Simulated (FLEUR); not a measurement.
# Collinear magnetic orders of Pd/1 ML Co on Pd(111), fcc site, 2 substrate layers with FLEUR, part 2 of 3

Does Pd/1 ML Co on Pd(111), fcc site, 2 substrate layers prefer parallel or opposed moments?

FLEUR MaX-R8.1; PBE; all-electron FLAPW film, Dirac cores, scalar-relativistic bands.

So far, largest spin moment in the muffin-tin sphere (μB): step 2 (start 1: ferro +) 2.10.

## 3. Order 2, typed as antiferro q=(0,1/2,0) +-

Another pattern of signs weighs the neighbour shells otherwise.

This order needs a doubled cell of 8 atoms. The mesh is halved along the doubled vector, so that both cells sample the same points. The k list default-1 (kpts.xml, not shown) is a Γ-centred 12×6×1 mesh.

File inp.xml:

```
<?xml version="1.0" encoding="UTF-8" standalone="no"?>
<fleurInput fleurInputVersion="0.39">
   <comment>
      CoPd3
   </comment>
   <calculationSetup>
      <cutoffs Kmax="3.6" Gmax="10.8" GmaxXC="10.8" numbands="0"/>
      <scfLoop itmax="120" minDistance="0.00002" maxIterBroyd="15" imix="Anderson" alpha="0.03" precondParam="0.0" spinf="2.0" sdNocoIR="T"/>
      <coreElectrons ctail="T" frcor="F" kcrel="0" coretail_lmax="0"/>
      <xcFunctional name="pbe" relativisticCorrections="F"/>
      <magnetism jspins="2"/>
      <soc l_soc="F" theta="0.0" phi="0.0" spav="F"/>
      <expertModes spex="0" secvar="F"/>
      <geometryOptimization l_f="F" forcealpha="1.0" forcemix="BFGS" epsdisp="0.00001" epsforce="0.00001"/>
      <ldaU l_linMix="F" mixParam="0.05" spinf="1.0"/>
   </calculationSetup>
   <cell>
      <bzIntegration valenceElectrons="130.0" mode="hist" fermiSmearingEnergy="0.00293995">
         <kPointListSelection listName="default-1"/>
         <xi:include xmlns:xi="http://www.w3.org/2001/XInclude" href="kpts.xml"> </xi:include>
      </bzIntegration>
      <xi:include xmlns:xi="http://www.w3.org/2001/XInclude" href="sym.xml"> </xi:include>
      <filmLattice scale="1.0" dVac="17.67" dTilda="20.17">
         <bravaisMatrixFilm>
            <row-1>    5.2019757148367676    -0.0000006099657985</row-1>
            <row-2>   -5.2019746583475834     9.0100862706821250</row-2>
         </bravaisMatrixFilm>
         <vacuumEnergyParameters vacuum="1" spinUp="-.25" spinDown="-.25"/>
         <vacuumEnergyParameters vacuum="2" spinUp="-.25" spinDown="-.25"/>
      </filmLattice>
   </cell>
   <atomSpecies>
      <species name="Palladium (Pd)" element="Pd" atomicNumber="46">
         <mtSphere radius="2.36" gridPoints="781" logIncrement="0.016"/>
         <atomicCutoffs lmax="8" lnonsphr="6"/>
         <electronConfig flipSpins="F">
            <coreConfig>(1s1/2) (2s1/2) (2p1/2) (2p3/2) (3s1/2) (3p1/2) (3p3/2) (4s1/2) (3d3/2) (3d5/2)</coreConfig>
            <valenceConfig>(4p1/2) (4p3/2) (5s1/2) (4d3/2) (4d5/2)</valenceConfig>
            <stateOccupation state="(5s1/2)" spinUp="0.500000" spinDown="0.500000"/>
            <stateOccupation state="(4d3/2)" spinUp="1.800000" spinDown="1.800000"/>
            <stateOccupation state="(4d5/2)" spinUp="2.700000" spinDown="2.700000"/>
         </electronConfig>
         <energyParameters s="5" p="5" d="4" f="4"/>
         <lo type="SCLO" l="1" n="4" eDeriv="0"/>
      </species>
      <species name="Cobalt (Co2.000" element="Co" atomicNumber="27">
         <mtSphere radius="2.36" gridPoints="781" logIncrement="0.016"/>
         <atomicCutoffs lmax="8" lnonsphr="6"/>
         <electronConfig flipSpins="F">
            <coreConfig>(1s1/2) (2s1/2) (2p1/2) (2p3/2)</coreConfig>
            <valenceConfig>(3s1/2) (3p1/2) (3p3/2) (4s1/2) (3d3/2) (3d5/2)</valenceConfig>
            <stateOccupation state="(3d3/2)" spinUp="1.5" spinDown="1.3"/>
            <stateOccupation state="(3d5/2)" spinUp="3.0" spinDown="1.2"/>
         </electronConfig>
         <energyParameters s="4" p="4" d="3" f="4"/>
         <lo type="SCLO" l="0" n="3" eDeriv="0"/>
         <lo type="SCLO" l="1" n="3" eDeriv="0"/>
      </species>
      <species name="Cobalt (Co-2.000" element="Co" atomicNumber="27">
         <mtSphere radius="2.36" gridPoints="781" logIncrement="0.016"/>
         <atomicCutoffs lmax="8" lnonsphr="6"/>
         <electronConfig flipSpins="F">
            <coreConfig>(1s1/2) (2s1/2) (2p1/2) (2p3/2)</coreConfig>
            <valenceConfig>(3s1/2) (3p1/2) (3p3/2) (4s1/2) (3d3/2) (3d5/2)</valenceConfig>
            <stateOccupation state="(3d3/2)" spinUp="1.3" spinDown="1.5"/>
            <stateOccupation state="(3d5/2)" spinUp="1.2" spinDown="3.0"/>
         </electronConfig>
         <energyParameters s="4" p="4" d="3" f="4"/>
         <lo type="SCLO" l="0" n="3" eDeriv="0"/>
         <lo type="SCLO" l="1" n="3" eDeriv="0"/>
      </species>
   </atomSpecies>
   <atomGroups>
      <atomGroup species="Palladium (Pd)">
         <filmPos label="                   1">.0000000000 .0000000000 -6.0749824538</filmPos>
         <force calculate="T" relaxXYZ="TTT"/>
      </atomGroup>
      <atomGroup species="Palladium (Pd)">
         <filmPos label="                   2">.0000000000 1.000/2.000 -6.0749824538</filmPos>
         <force calculate="T" relaxXYZ="TTT"/>
      </atomGroup>
      <atomGroup species="Palladium (Pd)">
         <filmPos label="                   3">-1.000/3.000 1.000/6.000 -1.8275753021</filmPos>
         <force calculate="T" relaxXYZ="TTT"/>
      </atomGroup>
      <atomGroup species="Palladium (Pd)">
         <filmPos label="                   4">-1.000/3.000 -1.000/3.000 -1.8275753021</filmPos>
         <force calculate="T" relaxXYZ="TTT"/>
      </atomGroup>
      <atomGroup species="Cobalt (Co2.000">
         <filmPos label="                   5">1.000/3.000 1.000/3.000 2.1236842728</filmPos>
         <force calculate="T" relaxXYZ="TTT"/>
      </atomGroup>
      <atomGroup species="Cobalt (Co-2.000">
         <filmPos label="                   6">1.000/3.000 -1.000/6.000 2.1236842728</filmPos>
         <force calculate="T" relaxXYZ="TTT"/>
      </atomGroup>
      <atomGroup species="Palladium (Pd)">
         <filmPos label="                   7">.0000000000 .0000000000 6.0749824538</filmPos>
         <force calculate="T" relaxXYZ="TTT"/>
      </atomGroup>
      <atomGroup species="Palladium (Pd)">
         <filmPos label="                   8">.0000000000 1.000/2.000 6.0749824538</filmPos>
         <force calculate="T" relaxXYZ="TTT"/>
      </atomGroup>
   </atomGroups>
   <output dos="F" band="F" slice="F">
      <bandDOS minEnergy="-.5*Htr" maxEnergy="0.5*Htr" sigma="0.015" storeEVData="T"/>
      <plotting iplot="0" polar="F">
         <plot TwoD="T" vec1="  1.0  0.0  0.0" vec2="  0.0  1.0  0.0" vec3="  0.0  0.0  1.0" zero="  0.0  0.0 -0.5" file="plot"/>
      </plotting>
      <moessbauerParams electricFieldGradient="F" isomerShift="F" coreHyperfine="F" valenceHyperfine="F"/>
   </output>
</fleurInput>
```

File crystal.txt:

```
CoPd3
&input film=T cartesian=F /
2.75276700000  -0.00000032278  0.00000000000
-2.75276644093  4.76793232278  0.00000000000
0.00000000000  0.00000000000  1.00000000000
1.8897261246
1.0 1.0 1.0

8
46 0.00000000000  0.00000000000  -6.07498245382
46 0.00000000000  0.50000000000  -6.07498245382
46 0.66666650000  0.16666650000  -1.82757530206
46 0.66666650000  0.66666650000  -1.82757530206
27 0.33333350000  0.33333350000  2.12368427282 : 2.000
27 0.33333350000  0.83333350000  2.12368427282 : -2.000
46 0.00000000000  0.00000000000  6.07498245382
46 0.00000000000  0.50000000000  6.07498245382

&kpt div1=12 div2=6 div3=1 gamma=T /
```

Command:

```
OMP_NUM_THREADS=1 inpgen -f crystal.txt > inpgen.log  # inp.xml is then edited as shown
OMP_NUM_THREADS=1 mpirun -n 4 fleur_MPI > fleur.log
```

Log:

```text
[banner, memory and clock lines left out]
Welcome to FLEUR        (www.flapw.de)
      MaX-Release 8.1          (www.max-centre.eu)

 ========== k-point set info ==========
 Selected k-point list: default-1
 k-point list type: mesh
 0 x 0 x 0
 Number of k points: 40

 ------------Calculation Setup---------------------------
 Number of PE/node        :            4
 Number of OMP-threads    :            1
 k-points in parallel     :            4
 pe's per k-point         :            1
 No of k-point loops      :           10
 Eigenvalue solver        :       lapack
 Number of basis functions:          814
 Approximate size of matrices (H+S) per k-point:         0.020 GB
 Iteration:     1   Distance:      47.02568426 me/bohr^3
 Iteration:     2   Distance:      39.70997706 me/bohr^3
 Iteration:     3   Distance:      37.72762007 me/bohr^3
 Iteration:     4   Distance:      34.76767696 me/bohr^3
 Iteration:     5   Distance:      11.94250268 me/bohr^3
 Iteration:     6   Distance:      19.12123359 me/bohr^3
 Iteration:     7   Distance:      18.62687480 me/bohr^3
 Iteration:     8   Distance:       8.36317466 me/bohr^3
 Iteration:     9   Distance:      14.58073742 me/bohr^3
 Iteration:    10   Distance:       5.14495635 me/bohr^3
[... 63 iterations left out ...]
 Iteration:    74   Distance:       0.00018498 me/bohr^3
 Iteration:    75   Distance:       0.00010978 me/bohr^3
 Iteration:    76   Distance:       0.00007704 me/bohr^3
 Iteration:    77   Distance:       0.00010895 me/bohr^3
 Iteration:    78   Distance:       0.00003813 me/bohr^3
 Iteration:    79   Distance:       0.00003228 me/bohr^3
 Iteration:    80   Distance:       0.00002721 me/bohr^3
 Iteration:    81   Distance:       0.00003288 me/bohr^3
 Iteration:    82   Distance:       0.00002691 me/bohr^3
 Iteration:    83   Distance:       0.00001491 me/bohr^3

 ********************************************************************
 Run finished successfully
 Stop message:
   all done
 ********************************************************************

--- out.xml (last complete iteration) ---
<iteration numberForCurrentRun="   83" overallNumber="   83">
         [... left out ...]
         <bandgap value="0.0000003823" units="eV"/>
         <sumValenceSingleParticleEnergies value="-135.6139051625" units="Htr"/>
         <FermiEnergy value="-0.1773329153" units="Htr"/>
         <valenceDensity>
            <mtCharges spin="1">
               <mtCharge atomType="1" total="7.2127493" s="0.1445883" p="3.0717743" d="3.9827545" f="0.0106540"/>
               <mtCharge atomType="2" total="7.2210691" s="0.1511520" p="3.0703065" d="3.9862662" f="0.0104110"/>
               <mtCharge atomType="3" total="7.2853639" s="0.1566281" p="3.1093246" d="4.0008700" f="0.0146794"/>
               <mtCharge atomType="4" total="7.2049550" s="0.1593114" p="3.1114196" d="3.9157150" f="0.0146978"/>
               <mtCharge atomType="5" total="8.9661146" s="1.2081523" p="3.1809605" d="4.5589337" f="0.0137211"/>
               <mtCharge atomType="6" total="6.9677748" s="1.1938119" p="3.1682110" d="2.5877369" f="0.0136196"/>
               <mtCharge atomType="7" total="7.1935956" s="0.1594045" p="3.0765031" d="3.9448126" f="0.0100917"/>
               <mtCharge atomType="8" total="7.2609124" s="0.1572764" p="3.0771608" d="4.0133510" f="0.0102757"/>
            </mtCharges>
            <mtCharges spin="2">
               <mtCharge atomType="1" total="7.2210701" s="0.1511525" p="3.0703066" d="3.9862666" f="0.0104110"/>
               <mtCharge atomType="2" total="7.2127488" s="0.1445879" p="3.0717742" d="3.9827545" f="0.0106540"/>
               <mtCharge atomType="3" total="7.2049553" s="0.1593116" p="3.1114197" d="3.9157150" f="0.0146978"/>
               <mtCharge atomType="4" total="7.2853636" s="0.1566279" p="3.1093245" d="4.0008700" f="0.0146794"/>
               <mtCharge atomType="5" total="6.9677736" s="1.1938117" p="3.1682110" d="2.5877360" f="0.0136196"/>
               <mtCharge atomType="6" total="8.9661142" s="1.2081525" p="3.1809607" d="4.5589328" f="0.0137211"/>
               <mtCharge atomType="7" total="7.2609128" s="0.1572770" p="3.0771610" d="4.0133506" f="0.0102757"/>
               <mtCharge atomType="8" total="7.1935941" s="0.1594041" p="3.0765030" d="3.9448116" f="0.0100917"/>
            </mtCharges>
            <spinDependentCharge spin="1" total="65.0000009" interstitial="5.4861169" mtSpheres="59.3125348" vacuum1="0.1005676" vacuum2="0.1007816"/>
            <spinDependentCharge spin="2" total="64.9999999" interstitial="5.4861178" mtSpheres="59.3125325" vacuum1="0.1005678" vacuum2="0.1007818"/>
            <totalCharge value="130.0000007778"/>
         </valenceDensity>
         [... left out ...]
         <magneticMomentsInMTSpheres units="muBohr">
            <globalMagMoment atomType="1" vec="0.00000   0.00000  -0.00832"/>
            <localMagMoment atomType="1" vec="0.00000   0.00000  -0.00832"/>
            <globalMagMoment atomType="2" vec="0.00000   0.00000   0.00832"/>
            <localMagMoment atomType="2" vec="0.00000   0.00000   0.00832"/>
            <globalMagMoment atomType="3" vec="0.00000   0.00000   0.08041"/>
            <localMagMoment atomType="3" vec="0.00000   0.00000   0.08041"/>
            <globalMagMoment atomType="4" vec="0.00000   0.00000  -0.08041"/>
            <localMagMoment atomType="4" vec="0.00000   0.00000  -0.08041"/>
            <globalMagMoment atomType="5" vec="0.00000   0.00000   1.99834"/>
            <localMagMoment atomType="5" vec="0.00000   0.00000   1.99834"/>
            <globalMagMoment atomType="6" vec="0.00000   0.00000  -1.99834"/>
            <localMagMoment atomType="6" vec="0.00000   0.00000  -1.99834"/>
            <globalMagMoment atomType="7" vec="0.00000   0.00000  -0.06732"/>
            <localMagMoment atomType="7" vec="0.00000   0.00000  -0.06732"/>
            <globalMagMoment atomType="8" vec="0.00000   0.00000   0.06732"/>
            <localMagMoment atomType="8" vec="0.00000   0.00000   0.06732"/>
         </magneticMomentsInMTSpheres>
         <orbitalMomentsInMTSpheres units="muBohr">
[... rest left out ...]
```

The job ended after 20 min (4 MPI ranks of Intel Xeon Platinum 8488C (Sapphire Rapids), shared host; peak memory 1.7 GiB).

Spin moment in the muffin-tin sphere by atom:

```csv
atom,spin moment in the muffin-tin sphere (μB)
Pd1,-0.01
Pd2,0.01
Pd3,0.08
Pd4,-0.08
Co5,2.00
Co6,-2.00
Pd7,-0.07
Pd8,0.07
```

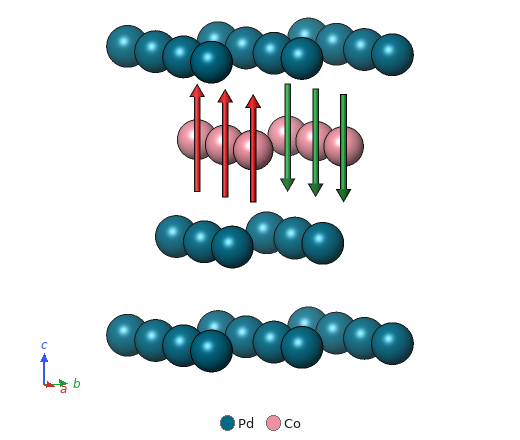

Spin moment in the muffin-tin sphere as arrows, the longest 2.00 μB. Up and down stand for the sign. Arrows give size and sign along the axis of quantisation, drawn up and down the page. The two directions have two colours. 3×1×1 cells are drawn. Some periodic images of atoms are drawn too.

Read from the output:

```
free energy                                                       : -899857.1911 eV
program's band gap on this mesh (in a metal only a level spacing) : 3.82e-7 eV
magnetization                                                     : 0 μB
final state                                                       : antiferromagnetic
```

It lies 210 meV a seeded atom over the first start, and its largest moment is 2.00 μB against 2.10 μB.

## 4. Start 3: no spin polarisation

A spinless run gives the zero against which the gain from the moments is read.

The k list default-1 (kpts.xml, not shown) is a Γ-centred 12×12×1 mesh.

File inp.xml:

```
<?xml version="1.0" encoding="UTF-8" standalone="no"?>
<fleurInput fleurInputVersion="0.39">
   <comment>
      CoPd3
   </comment>
   <calculationSetup>
      <cutoffs Kmax="3.6" Gmax="10.8" GmaxXC="10.8" numbands="0"/>
      <scfLoop itmax="120" minDistance="0.00002" maxIterBroyd="15" imix="Anderson" alpha="0.03" precondParam="0.0" spinf="2.0" sdNocoIR="T"/>
      <coreElectrons ctail="T" frcor="F" kcrel="0" coretail_lmax="0"/>
      <xcFunctional name="pbe" relativisticCorrections="F"/>
      <magnetism jspins="1"/>
      <soc l_soc="F" theta="0.0" phi="0.0" spav="F"/>
      <expertModes spex="0" secvar="F"/>
      <geometryOptimization l_f="F" forcealpha="1.0" forcemix="BFGS" epsdisp="0.00001" epsforce="0.00001"/>
      <ldaU l_linMix="F" mixParam="0.05" spinf="1.0"/>
   </calculationSetup>
   <cell>
      <bzIntegration valenceElectrons="65.0" mode="hist" fermiSmearingEnergy="0.00293995">
         <kPointListSelection listName="default-1"/>
         <xi:include xmlns:xi="http://www.w3.org/2001/XInclude" href="kpts.xml"> </xi:include>
      </bzIntegration>
      <xi:include xmlns:xi="http://www.w3.org/2001/XInclude" href="sym.xml"> </xi:include>
      <filmLattice scale="1.0" dVac="17.67" dTilda="20.17">
         <bravaisMatrixFilm>
            <row-1>    5.2019755482385133    -0.0000004337677346</row-1>
            <row-2>   -2.6009873984606005     4.5050431915226197</row-2>
         </bravaisMatrixFilm>
         <vacuumEnergyParameters vacuum="1" spinUp="-.25" spinDown="-.25"/>
         <vacuumEnergyParameters vacuum="2" spinUp="-.25" spinDown="-.25"/>
      </filmLattice>
   </cell>
   <atomSpecies>
      <species name="Palladium (Pd)" element="Pd" atomicNumber="46">
         <mtSphere radius="2.36" gridPoints="781" logIncrement="0.016"/>
         <atomicCutoffs lmax="8" lnonsphr="6"/>
         <electronConfig flipSpins="F">
            <coreConfig>(1s1/2) (2s1/2) (2p1/2) (2p3/2) (3s1/2) (3p1/2) (3p3/2) (4s1/2) (3d3/2) (3d5/2)</coreConfig>
            <valenceConfig>(4p1/2) (4p3/2) (5s1/2) (4d3/2) (4d5/2)</valenceConfig>
            <stateOccupation state="(5s1/2)" spinUp="0.500000" spinDown="0.500000"/>
            <stateOccupation state="(4d3/2)" spinUp="1.800000" spinDown="1.800000"/>
            <stateOccupation state="(4d5/2)" spinUp="2.700000" spinDown="2.700000"/>
         </electronConfig>
         <energyParameters s="5" p="5" d="4" f="4"/>
         <lo type="SCLO" l="1" n="4" eDeriv="0"/>
      </species>
      <species name="Cobalt (Co)" element="Co" atomicNumber="27">
         <mtSphere radius="2.36" gridPoints="781" logIncrement="0.016"/>
         <atomicCutoffs lmax="8" lnonsphr="6"/>
         <electronConfig flipSpins="F">
            <coreConfig>(1s1/2) (2s1/2) (2p1/2) (2p3/2)</coreConfig>
            <valenceConfig>(3s1/2) (3p1/2) (3p3/2) (4s1/2) (3d3/2) (3d5/2)</valenceConfig>
            <stateOccupation state="(3d3/2)" spinUp="1.400000" spinDown="1.400000"/>
            <stateOccupation state="(3d5/2)" spinUp="2.100000" spinDown="2.100000"/>
         </electronConfig>
         <energyParameters s="4" p="4" d="3" f="4"/>
         <lo type="SCLO" l="0" n="3" eDeriv="0"/>
         <lo type="SCLO" l="1" n="3" eDeriv="0"/>
      </species>
   </atomSpecies>
   <atomGroups>
      <atomGroup species="Palladium (Pd)">
         <filmPos label="                   1">.0000000000 .0000000000 -6.0749824538</filmPos>
         <force calculate="T" relaxXYZ="TTT"/>
      </atomGroup>
      <atomGroup species="Palladium (Pd)">
         <filmPos label="                   2">-1.000/3.000 1.000/3.000 -1.8275753021</filmPos>
         <force calculate="T" relaxXYZ="TTT"/>
      </atomGroup>
      <atomGroup species="Cobalt (Co)">
         <filmPos label="                   3">1.000/3.000 -1.000/3.000 2.1236842728</filmPos>
         <force calculate="T" relaxXYZ="TTT"/>
      </atomGroup>
      <atomGroup species="Palladium (Pd)">
         <filmPos label="                   4">.0000000000 .0000000000 6.0749824538</filmPos>
         <force calculate="T" relaxXYZ="TTT"/>
      </atomGroup>
   </atomGroups>
   <output dos="F" band="F" slice="F">
      <bandDOS minEnergy="-.5*Htr" maxEnergy="0.5*Htr" sigma="0.015" storeEVData="T"/>
      <plotting iplot="0" polar="F">
         <plot TwoD="T" vec1="  1.0  0.0  0.0" vec2="  0.0  1.0  0.0" vec3="  0.0  0.0  1.0" zero="  0.0  0.0 -0.5" file="plot"/>
      </plotting>
      <moessbauerParams electricFieldGradient="F" isomerShift="F" coreHyperfine="F" valenceHyperfine="F"/>
   </output>
</fleurInput>
```

File crystal.txt:

```
CoPd3
&input film=T cartesian=F /
2.75276691184  -0.00000022954  0.00000000000
-1.37638325713  2.38396619112  0.00000000000
0.00000000000  0.00000000000  1.00000000000
1.8897261246
1.0 1.0 1.0

4
46 0.00000000000  0.00000000000  -6.07498245382
46 0.66666666667  0.33333333333  -1.82757530206
27 0.33333333333  0.66666666667  2.12368427282
46 0.00000000000  0.00000000000  6.07498245382

&kpt div1=12 div2=12 div3=1 gamma=T /
```

Log:

```text
[banner, memory and clock lines left out]
Welcome to FLEUR        (www.flapw.de)
      MaX-Release 8.1          (www.max-centre.eu)

 ========== k-point set info ==========
 Selected k-point list: default-1
 k-point list type: mesh
 0 x 0 x 0
 Number of k points: 20

 [... set-up left out ...]
 Iteration:     1   Distance:      48.51850206 me/bohr^3
 Iteration:     2   Distance:      45.97766181 me/bohr^3
 Iteration:     3   Distance:      31.58763597 me/bohr^3
 Iteration:     4   Distance:      29.37396234 me/bohr^3
 Iteration:     5   Distance:      14.50532494 me/bohr^3
[...]
<FermiEnergy value="-0.1832368268" units="Htr"/>
         [... left out ...]
         <totalEnergy value="   -16534.5488505375" units="Htr">
            <sumOfEigenvalues value="    -9928.9657802559">
               <coreElectrons value="-9861.1360893691"/>
               <valenceElectrons value="-67.8296908869"/>
            </sumOfEigenvalues>
         [... left out ...]
            <freeEnergy value="-16534.5574857083"/>
            <extrapolationTo0K value="-16534.5531681229"/>
         </totalEnergy>
         <densityConvergence units="me/bohr^3">
            <chargeDensity spin="1" distance="0.0000126290"/>
         </densityConvergence>
      </iteration>
```

Wall time 41 s (4 MPI ranks); peak memory 0.32 GiB.

Numbers from this step:

| Item | Value |
| --- | --- |
| free energy | -449928.2302 eV |
| program's band gap on this mesh (in a metal only a level spacing) | 0.01044 eV |
| final state | non-magnetic (no spin polarisation) |

It lies 575 meV a seeded atom over the first start.

## 5. The states side by side

Free energies are divided by the number of seeded atoms, so that cells of unlike size compare. Wavevectors q in the names are fractions of the primitive cell's reciprocal vectors.

Orders:

```csv
start,final state,typed order kept,energy over the lowest (meV a seeded atom),largest sphere moment (μB),net moment (μB a primitive cell),mesh matched,CPU time (s)
ferro +,ferromagnetic,yes,0,2.101,2.827,yes,372.7
"antiferro q=(0,1/2,0) +-",antiferromagnetic,yes,210.1,1.998,0,yes,4807
no spin polarisation,non-magnetic,-,575.5,0,0,yes,161.7
```

(Part 2 of 3 ends here.)

[Logs and program files are shortened in this print: banners, set-up blocks, solver, clock and traceback lines can be left out without a mark of their own.]

[Logs are printed without paths, hosts, clocks, repeated set-up lines and the standing remarks that a program may print on its own settings, such as how far it seeks lower states.]

[Hosts, paths, dates, database ids (printed as entryN), source tags and the programs' standing remarks are cut or masked in the printed files.]

[Where a cell is said to come from a database of computed structures, the database is the Materials Project.]
